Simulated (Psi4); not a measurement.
## CH$_{9}$NSi$_{2}$: single-point calculation

The run: single-point calculation of CH$_{9}$NSi$_{2}$. Method and program: PBE/def2-SVP, RKS (Psi4 1.11).

The geometry comes from this level: PBE0-D4/def2-TZVP.

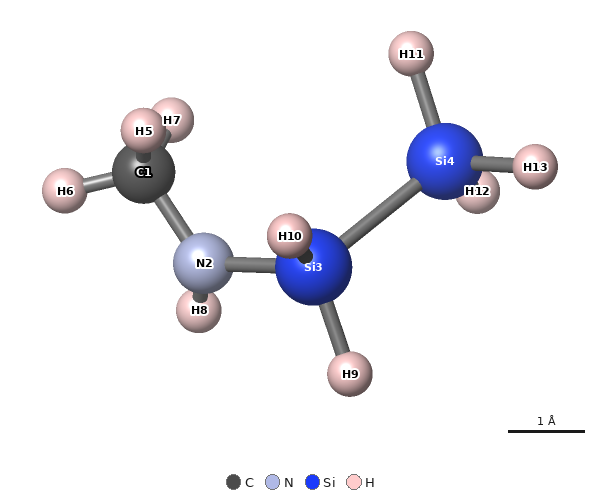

**Figure 1.** The input geometry (ball-and-stick view, seen at a tilt; atoms are numbered from 1 in the order of the input). Bond lengths as drawn: C–H 1.09 to 1.10 Å, C–N 1.45 Å, H–N 1.01 Å, H–Si 1.49 Å, N–Si 1.72 Å and Si–Si 2.35 Å.

**Summary**

- outcome: converged
- total energy: −676.557911 hartree
- basis functions: 109
- HOMO: −5.14 eV
- LUMO: −0.53 eV
- dipole moment: 1.52 D
- hardware: 1 thread of Intel Xeon (Sapphire Rapids), 16 GiB of memory available, shared host
- wall time: 10 s
- peak memory: 0.92 GiB

**Input file (job.inp)**
```
memory 1.6 GB

molecule geom {
  C     -0.537300     1.715600    -0.830500
  N     -0.739300     1.081100     0.454800
  Si     0.356100    -0.081900     1.096900
  Si     0.581900    -2.055400    -0.167100
  H      0.528100     1.914000    -0.975500
  H     -1.050100     2.680500    -0.871200
  H     -0.878100     1.113100    -1.683100
  H     -1.709600     0.992000     0.712300
  H     -0.130400    -0.436600     2.458400
  H      1.705700     0.545500     1.192600
  H      1.019900    -1.748000    -1.558400
  H     -0.716200    -2.782900    -0.252300
  H      1.589600    -2.971800     0.438000
  units angstrom
  symmetry c1
}

set {
  basis def2-SVP
  scf_type df
  level_shift 0.5
}

result = energy("pbe")
```

Run as:
```bash
psi4 -i job.inp -o job.out -n 1
```

**What the program printed**
```
Psi4 1.11 release

   => Loading Basis Set <=

    Name: DEF2-SVP
    Role: ORBITAL
    Keyword: BASIS

         ---------------------------------------------------------
                                   SCF
                              RKS Reference
                        1 Threads,   1525 MiB Core
         ---------------------------------------------------------

  ==> Geometry <==

    Molecular point group: c1
    Full point group: C1

    Geometry (in Angstrom), charge = 0, multiplicity = 1:

       Center              X                  Y                   Z               Mass
    ------------   -----------------  -----------------  -----------------  -----------------
         C           -0.645003812398     1.987702761099    -1.070780800482    12.000000000000
         N           -0.847003812398     1.353202761099     0.214519199518    14.003074004430
         SI           0.248396187602     0.190202761099     0.856619199518    27.976926534650
         SI           0.474196187602    -1.783297238901    -0.407380800482    27.976926534650
         H            0.420396187602     2.186102761099    -1.215780800482     1.007825032230
         H           -1.157803812398     2.952602761099    -1.111480800482     1.007825032230
         H           -0.985803812398     1.385202761099    -1.923380800482     1.007825032230
         H           -1.817303812398     1.264102761099     0.472019199518     1.007825032230
         H           -0.238103812398    -0.164497238901     2.218119199518     1.007825032230
         H            1.597996187602     0.817602761099     0.952319199518     1.007825032230
         H            0.912196187602    -1.475897238901    -1.798680800482     1.007825032230
         H           -0.823903812398    -2.510797238901    -0.492580800482     1.007825032230
         H            1.481896187602    -2.699697238901     0.197719199518     1.007825032230

  Running in c1 symmetry.

  Rotational constants: A =      0.24132  B =      0.07304  C =      0.06135 [cm^-1]
  Rotational constants: A =   7234.71358  B =   2189.62864  C =   1839.24762 [MHz]
  Nuclear repulsion =  219.598463426535289

  Charge       = 0
  Multiplicity = 1
  Electrons    = 50
  Nalpha       = 25
  Nbeta        = 25

  ==> Algorithm <==

  SCF Algorithm Type is DF.
  DIIS enabled.
  MOM disabled.
  Fractional occupation disabled.
  Guess Type is SAD.
  Energy threshold   = 1.00e-06
  Density threshold  = 1.00e-06
  Integral threshold = 1.00e-12

  ==> Primary Basis <==

  Basis Set: DEF2-SVP
    Blend: DEF2-SVP
    Number of shells: 55
    Number of basis functions: 109
    Number of Cartesian functions: 113
    Spherical Harmonics?: true
    Max angular momentum: 2

  ==> DFT Potential <==

   => LibXC <=

    Version 7.1.2

   => Composite Functional: PBE <=

    PBE GGA Exchange-Correlation Functional

    Deriv               =              1
    GGA                 =           TRUE
    Meta                =          FALSE

    Exchange Hybrid     =          FALSE
    MP2 Hybrid          =          FALSE

   => Exchange Functionals <=

    1.0000     XC_GGA_X_PBE

   => Correlation Functionals <=

    1.0000     XC_GGA_C_PBE

   => LibXC Density Thresholds  <==

    XC_GGA_C_PBE:  1.00E-12
    XC_GGA_X_PBE:  1.00E-15

   => Molecular Quadrature <=

    Radial Scheme          =       TREUTLER
    Pruning Scheme         =           NONE
    Nuclear Scheme         =       TREUTLER

    Blocking Scheme        =         OCTREE
    BS radius alpha        =              1
    Pruning alpha          =              1
    Radial Points          =             75
    Spherical Points       =            302
    Total Points           =         278928
    Total Blocks           =           2087
    Max Points             =            256
    Max Functions          =            107
    Weights Tolerance      =       1.00E-15

   => Loading Basis Set <=

    Name: (DEF2-SVP AUX)
    Role: JKFIT
    Keyword: DF_BASIS_SCF

  ==> Integral Setup <==

  DFHelper Memory: AOs need 0.053 GiB; user supplied 0.487 GiB.
  SCF_SUBTYPE=INCORE selected. In-core MEM_DF algorithm will be used.
  Using in-core AOs.

  ==> MemDFJK: Density-Fitted J/K Matrices <==

    J tasked:                   Yes
    K tasked:                    No
    wK tasked:                   No
    Memory [MiB]:               498
    Algorithm:                 Core
    Schwarz Cutoff:           1E-12
    Mask sparsity (%):       4.0401
    Fitting Condition:        1E-10

   => Auxiliary Basis Set <=

  Basis Set: (DEF2-SVP AUX)
    Blend: DEF2-UNIVERSAL-JKFIT
    Number of shells: 180
    Number of basis functions: 570
    Number of Cartesian functions: 672
    Spherical Harmonics?: true
    Max angular momentum: 4

  Cached 100.0% of DFT collocation blocks in 0.631 [GiB].

  Minimum eigenvalue in the overlap matrix is 4.4937220379E-03.
  Reciprocal condition number of the overlap matrix is 7.9906252027E-04.
    Using symmetric orthogonalization.

  ==> Pre-Iterations <==

  SCF Guess: Superposition of Atomic Densities via on-the-fly atomic UHF (no occupation information).

   -------------------------
    Irrep   Nso     Nmo
   -------------------------
     A        109     109
   -------------------------
    Total     109     109
   -------------------------

  ==> Iterations <==

                           Total Energy        Delta E     RMS |[F,P]|

   @DF-RKS iter SAD:  -676.04928643171127   -6.76049e+02   0.00000e+00
   @DF-RKS iter   1:  -676.15101496694899   -1.01729e-01   7.99340e-03 DIIS/ADIIS
   @DF-RKS iter   2:  -674.79147620427659    1.35954e+00   1.56459e-02 DIIS/ADIIS/SHIFT
   @DF-RKS iter   3:  -676.13018180162294   -1.33871e+00   7.57734e-03 DIIS/ADIIS
   @DF-RKS iter   4:  -676.55405160015573   -4.23870e-01   5.67744e-04 DIIS/ADIIS
   @DF-RKS iter   5:  -676.55677624944030   -2.72465e-03   3.54947e-04 DIIS/ADIIS
   @DF-RKS iter   6:  -676.55785421994801   -1.07797e-03   9.41564e-05 DIIS
   @DF-RKS iter   7:  -676.55790698211104   -5.27622e-05   2.34516e-05 DIIS
   @DF-RKS iter   8:  -676.55791060833963   -3.62623e-06   7.16846e-06 DIIS
   @DF-RKS iter   9:  -676.55791100693239   -3.98593e-07   1.18778e-06 DIIS
   @DF-RKS iter  10:  -676.55791101615739   -9.22500e-09   2.30186e-07 DIIS
  Energy and wave function converged.

  ==> Post-Iterations <==

   Electrons on quadrature grid:
      Ntotal   =   49.9999902122 ; deviation = -9.788e-06

    Orbital Energies [Eh]
    ---------------------

    Doubly Occupied:

       1A    -65.402582     2A    -65.380387     3A    -13.980678
       4A     -9.923652     5A     -5.056371     6A     -5.039663
       7A     -3.471254     8A     -3.470474     9A     -3.470052
      10A     -3.453731    11A     -3.453719    12A     -3.453161
      13A     -0.794289    14A     -0.600136    15A     -0.504341
      16A     -0.460557    17A     -0.424856    18A     -0.384474
      19A     -0.368148    20A     -0.318168    21A     -0.313037
      22A     -0.301251    23A     -0.290329    24A     -0.268446
      25A     -0.189007

    Virtual:

      26A     -0.019619    27A      0.000394    28A      0.032216
      29A      0.037479    30A      0.051539    31A      0.059652
      32A      0.069261    33A      0.084473    34A      0.089454
      35A      0.117655    36A      0.131504    37A      0.170154
      38A      0.210045    39A      0.277607    40A      0.283380
      41A      0.291135    42A      0.298723    43A      0.312110
      44A      0.328409    45A      0.355351    46A      0.390356
      47A      0.435471    48A      0.446100    49A      0.467021
      50A      0.471856    51A      0.478693    52A      0.516789
      53A      0.525609    54A      0.545169    55A      0.555571
      56A      0.574057    57A      0.590382    58A      0.600951
      59A      0.623936    60A      0.635657    61A      0.655743
      62A      0.660139    63A      0.715742    64A      0.803602
      65A      0.829615    66A      0.851221    67A      0.858119
      68A      0.873681    69A      0.919334    70A      0.931875
      71A      0.974403    72A      1.081240    73A      1.142265
      74A      1.317893    75A      1.350487    76A      1.403124
      77A      1.429684    78A      1.455146    79A      1.468713
      80A      1.475952    81A      1.547516    82A      1.574808
      83A      1.605013    84A      1.656556    85A      1.659531
      86A      1.666512    87A      1.672326    88A      1.707666
      89A      1.733519    90A      1.766484    91A      1.844265
      92A      1.880036    93A      1.918260    94A      1.978523
      95A      2.033758    96A      2.094175    97A      2.121975
      98A      2.139559    99A      2.152641   100A      2.226130
     101A      2.300039   102A      2.466542   103A      2.516858
     104A      2.571399   105A      2.667142   106A      2.837698
     107A      2.880457   108A      2.932248   109A      3.201218

    Final Occupation by Irrep:
              A
    DOCC [    25 ]
    NA   [    25 ]
    NB   [    25 ]

  @DF-RKS Final Energy:  -676.55791101615739

   => Energetics <=

    Nuclear Repulsion Energy =            219.5984634265352895
    One-Electron Energy =               -1370.2414797219735192
    Two-Electron Energy =                 531.1459968553773479
    DFT Exchange-Correlation Energy =     -57.0608915760965871
    Empirical Dispersion Energy =           0.0000000000000000
    VV10 Nonlocal Energy =                  0.0000000000000000
    Total Energy =                       -676.5579110161573908

Computation Completed

Properties will be evaluated at   0.000000,   0.000000,   0.000000 [a0]

Properties computed using the SCF density matrix

 Multipole Moments:

 ------------------------------------------------------------------------------------
     Multipole            Electronic (a.u.)      Nuclear  (a.u.)        Total (a.u.)
 ------------------------------------------------------------------------------------

 L = 1.  Multiply by 2.5417464519 to convert [e a0] to [Debye]
 Dipole X            :          0.1146564           -0.5540500           -0.4393936
 Dipole Y            :         -1.2351562            1.6063391            0.3711830
 Dipole Z            :          2.3616731           -2.5236159           -0.1619428
 Magnitude           :                                                    0.5975525

 ------------------------------------------------------------------------------------

	total time  =          9 seconds =       0.15 minutes

    Psi4 run time: 0:00:08.93
```

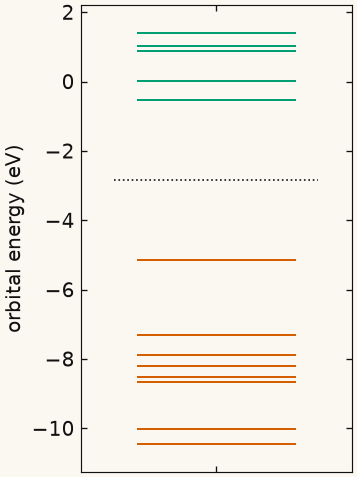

**Figure 2.** Orbital energies near the frontier; the dotted line parts filled from empty levels, and levels within 0.02 eV of each other stand side by side. Highest filled −5.14 eV, lowest empty −0.53 eV, 4.61 eV apart.
